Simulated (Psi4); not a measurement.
## Single-point calculation of CH$_{4}$FSi (part 1 of 2)

- system: CH$_{4}$FSi, multiplicity 2
- method: CAM-B3LYP/def2-SVP, UKS (Psi4 1.11)

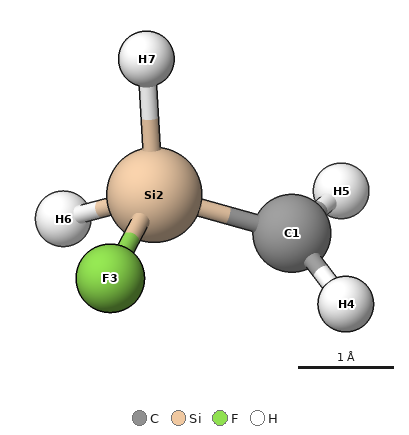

**Figure 1.** The structure (ball-and-stick view, seen at a tilt; atoms are numbered from 1 in the order of the input).

## Input file (ch4fsi.py)
```python
import psi4

psi4.set_memory('1600 MB')
psi4.set_num_threads(1)
psi4.core.set_output_file('psi4.out', False)

m = psi4.geometry("""
0 2
C     -1.23369258     0.40694307    -0.87790440
Si     1.11229280    -0.29725392     0.74171750
F      1.23323527    -3.30607586     1.04029423
H     -2.48865970    -1.00487132    -1.67669163
H     -1.73276925     2.35260509    -1.29761257
H      0.96357135     0.81371607     3.31703627
H      3.50355224     0.53384763    -0.47564407
units au
symmetry c1
""")

psi4.set_options(dict(reference='uks'))

psi4.set_options({'reference': 'uhf', 'stability_analysis': 'follow', 'max_attempts': 5})
psi4.energy("scf/def2-SVP")
psi4.set_options({'reference': 'uks', 'stability_analysis': 'none', 'guess': 'read', 'guess_mix': False})

e = psi4.energy("cam-b3lyp/def2-SVP")
print(f'cam-b3lyp/def2-SVP energy: {e:.10f} Eh')
```

Hardware: 1 thread of Intel Xeon (Granite Rapids), 64 GiB of memory available, shared host.

Launched with:
```bash
python ch4fsi.py
```

## The program's output
```
=> Loading Basis Set <=

    Name: DEF2-SVP
    Role: ORBITAL
    Keyword: BASIS

         ---------------------------------------------------------
                                   SCF
                              UHF Reference
                        1 Threads,   1525 MiB Core
         ---------------------------------------------------------

  ==> Geometry <==

    Molecular point group: c1
    Full point group: C1

    Geometry (in Bohr), charge = 0, multiplicity = 2:

       Center              X                  Y                   Z               Mass
    ------------   -----------------  -----------------  -----------------  -----------------
         C           -1.868408976724     1.415197411367    -1.351602174948    12.000000000000
         SI           0.477576403276     0.711000421367     0.268019725052    27.976926534650
         F            0.598518873276    -2.297821518633     0.566596455052    18.998403162730
         H           -3.123376096724     0.003383021367    -2.150389404948     1.007825032230
         H           -2.367485646724     3.360859431367    -1.771310344948     1.007825032230
         H            0.328854953276     1.821970411367     2.843338495052     1.007825032230
         H            2.868835843276     1.542101971367    -0.949341844948     1.007825032230

  Running in c1 symmetry.

  Rotational constants: A =      0.79905  B =      0.27782  C =      0.22219 [cm^-1]
  Rotational constants: A =  23955.00874  B =   8328.68651  C =   6660.98612 [MHz]
  Nuclear repulsion =  114.159659978993261

  Charge       = 0
  Multiplicity = 2
  Electrons    = 33
  Nalpha       = 17
  Nbeta        = 16

  ==> Algorithm <==

  SCF Algorithm Type is DF.
  DIIS enabled.
  MOM disabled.
  Fractional occupation disabled.
  Guess Type is SAD.
  Energy threshold   = 1.00e-06
  Density threshold  = 1.00e-06
  Integral threshold = 1.00e-12

  ==> Primary Basis <==

  Basis Set: DEF2-SVP
    Blend: DEF2-SVP
    Number of shells: 32
    Number of basis functions: 66
    Number of Cartesian functions: 69
    Spherical Harmonics?: true
    Max angular momentum: 2

   => Loading Basis Set <=

    Name: (DEF2-SVP AUX)
    Role: JKFIT
    Keyword: DF_BASIS_SCF

  ==> Integral Setup <==

  DFHelper Memory: AOs need 0.013 GiB; user supplied 1.118 GiB.
  SCF_SUBTYPE=INCORE selected. In-core MEM_DF algorithm will be used.
  Using in-core AOs.

  ==> MemDFJK: Density-Fitted J/K Matrices <==

    J tasked:                   Yes
    K tasked:                   Yes
    wK tasked:                   No
    Memory [MiB]:              1144
    Algorithm:                 Core
    Schwarz Cutoff:           1E-12
    Mask sparsity (%):       0.2296
    Fitting Condition:        1E-10

   => Auxiliary Basis Set <=

  Basis Set: (DEF2-SVP AUX)
    Blend: DEF2-UNIVERSAL-JKFIT
    Number of shells: 112
    Number of basis functions: 352
    Number of Cartesian functions: 417
    Spherical Harmonics?: true
    Max angular momentum: 4

  Minimum eigenvalue in the overlap matrix is 7.8158043217E-03.
  Reciprocal condition number of the overlap matrix is 1.5870948083E-03.
    Using symmetric orthogonalization.

  ==> Pre-Iterations <==

  SCF Guess: Superposition of Atomic Densities via on-the-fly atomic UHF (no occupation information).

   -------------------------
    Irrep   Nso     Nmo
   -------------------------
     A         66      66
   -------------------------
    Total      66      66
   -------------------------

  ==> Iterations <==

                           Total Energy        Delta E     RMS |[F,P]|

   @DF-UHF iter SAD:  -427.80903082702025   -4.27809e+02   0.00000e+00
   @DF-UHF iter   1:  -428.18715750034846   -3.78127e-01   6.52842e-03 DIIS/ADIIS
   @DF-UHF iter   2:  -428.29463664945484   -1.07479e-01   3.47954e-03 DIIS/ADIIS
   @DF-UHF iter   3:  -428.32105700540319   -2.64204e-02   8.16031e-04 DIIS/ADIIS
   @DF-UHF iter   4:  -428.32646509850952   -5.40809e-03   3.69621e-04 DIIS/ADIIS
   @DF-UHF iter   5:  -428.32735933189389   -8.94233e-04   1.62908e-04 DIIS/ADIIS
   @DF-UHF iter   6:  -428.32763900320185   -2.79671e-04   6.76013e-05 DIIS
   @DF-UHF iter   7:  -428.32768569789340   -4.66947e-05   2.17750e-05 DIIS
   @DF-UHF iter   8:  -428.32769002075702   -4.32286e-06   6.30256e-06 DIIS
   @DF-UHF iter   9:  -428.32769036315131   -3.42394e-07   2.31446e-06 DIIS
   @DF-UHF iter  10:  -428.32769041257859   -4.94273e-08   5.32855e-07 DIIS
  Energy and wave function converged.

    Wavefunction stable under totally symmetric rotations.
    Lowest totally symmetric eigenvalue: 0.184207
    Lowest UHF->UHF stability eigenvalues:
       A 0.184207

    Stability analysis over.

  ==> Post-Iterations <==

   @Spin Contamination Metric:   9.101751930E-03
   @S^2 Expected:                7.500000000E-01
   @S^2 Observed:                7.591017519E-01
   @S   Expected:                5.000000000E-01
   @S   Observed:                5.000000000E-01

    Orbital Energies [Eh]
    ---------------------

    Alpha Occupied:

       1A    -68.765496     2A    -26.259155     3A    -11.236061
       4A     -6.144235     5A     -4.256671     6A     -4.254123
       7A     -4.252177     8A     -1.543733     9A     -1.004856
      10A     -0.746692    11A     -0.667721    12A     -0.655357
      13A     -0.640424    14A     -0.597182    15A     -0.521363
      16A     -0.518764    17A     -0.403224

    Alpha Virtual:

      18A      0.165974    19A      0.189944    20A      0.221930
      21A      0.230522    22A      0.281461    23A      0.312815
      24A      0.344134    25A      0.474520    26A      0.572233
      27A      0.587910    28A      0.609402    29A      0.670351
      30A      0.699120    31A      0.704441    32A      0.717720
      33A      0.757489    34A      0.773682    35A      0.877322
      36A      0.885230    37A      1.054617    38A      1.132015
      39A      1.157681    40A      1.390650    41A      1.428304
      42A      1.573435    43A      1.589820    44A      1.605898
      45A      1.666489    46A      1.796075    47A      1.847851
      48A      1.874094    49A      1.931545    50A      1.933664
      51A      1.992428    52A      2.086983    53A      2.266786
      54A      2.329589    55A      2.381148    56A      2.399485
      57A      2.415149    58A      2.589026    59A      2.742234
      60A      3.138203    61A      3.214530    62A      3.484689
      63A      3.488582    64A      3.576518    65A      3.625465
      66A      3.983655

    Beta Occupied:

       1A    -68.766336     2A    -26.259456     3A    -11.214202
       4A     -6.145418     5A     -4.258078     6A     -4.254846
       7A     -4.253200     8A     -1.544329     9A     -0.922706
      10A     -0.739076    11A     -0.663214    12A     -0.653020
      13A     -0.630934    14A     -0.585804    15A     -0.499544
      16A     -0.469686

    Beta Virtual:

      17A      0.060983    18A      0.168366    19A      0.195889
      20A      0.226962    21A      0.235894    22A      0.309666
      23A      0.320240    24A      0.346945    25A      0.482296
      26A      0.576046    27A      0.589820    28A      0.650477
      29A      0.676893    30A      0.702182    31A      0.719689
      32A      0.747829    33A      0.791789    34A      0.856633
      35A      0.894340    36A      0.903889    37A      1.058298
      38A      1.149388    39A      1.160917    40A      1.410886
      41A      1.469008    42A      1.575551    43A      1.590328
      44A      1.608111    45A      1.690116    46A      1.802056
      47A      1.857504    48A      1.875068    49A      1.945955
      50A      1.947033    51A      2.002636    52A      2.089355
      53A      2.299143    54A      2.335774    55A      2.406469
      56A      2.415812    57A      2.466741    58A      2.618598
      59A      2.756212    60A      3.150978    61A      3.222679
      62A      3.484567    63A      3.488372    64A      3.576452
      65A      3.626056    66A      3.983652

    Final Occupation by Irrep:
              A
    DOCC [    16 ]
    SOCC [     1 ]
    NA   [    17 ]
    NB   [    16 ]

  @DF-UHF Final Energy:  -428.32769041257859

   => Energetics <=

    Nuclear Repulsion Energy =            114.1596599789932611
    One-Electron Energy =                -820.6476291648812094
    Two-Electron Energy =                 278.1602787733094146
    Total Energy =                       -428.3276904125785904

  UHF NO Occupations:
  HONO-2 :   15  A 1.9992128
  HONO-1 :   16  A 1.9974565
  HONO-0 :   17  A 1.0000000
  LUNO+0 :   18  A 0.0025435
  LUNO+1 :   19  A 0.0007872
  LUNO+2 :   20  A 0.0007365
  LUNO+3 :   21  A 0.0003211

Computation Completed

Properties will be evaluated at   0.000000,   0.000000,   0.000000 [a0]

Properties computed using the SCF density matrix

 Multipole Moments:

 ------------------------------------------------------------------------------------
     Multipole            Electronic (a.u.)      Nuclear  (a.u.)        Total (a.u.)
 ------------------------------------------------------------------------------------

 L = 1.  Multiply by 2.5417464519 to convert [e a0] to [Debye]
 Dipole X            :          0.9295642           -1.4308853           -0.5013211
 Dipole Y            :         -3.7895975            4.4931115            0.7035141
 Dipole Z            :          0.8981915           -1.2856719           -0.3874804
 Magnitude           :                                                    0.9467819

 ------------------------------------------------------------------------------------

	total time  =          1 seconds =       0.02 minutes

   => Loading Basis Set <=

    Name: DEF2-SVP
    Role: ORBITAL
    Keyword: BASIS

         ---------------------------------------------------------
                                   SCF
                              UKS Reference
                        1 Threads,   1525 MiB Core
         ---------------------------------------------------------

  ==> Geometry <==

    Molecular point group: c1
    Full point group: C1

    Geometry (in Bohr), charge = 0, multiplicity = 2:
```

Time and hardware: the Psi4 run behind this (7 atoms in its input) took 6 s of wall time on one thread of Intel Xeon 6975P-C (Granite Rapids). The machine was shared with other jobs.
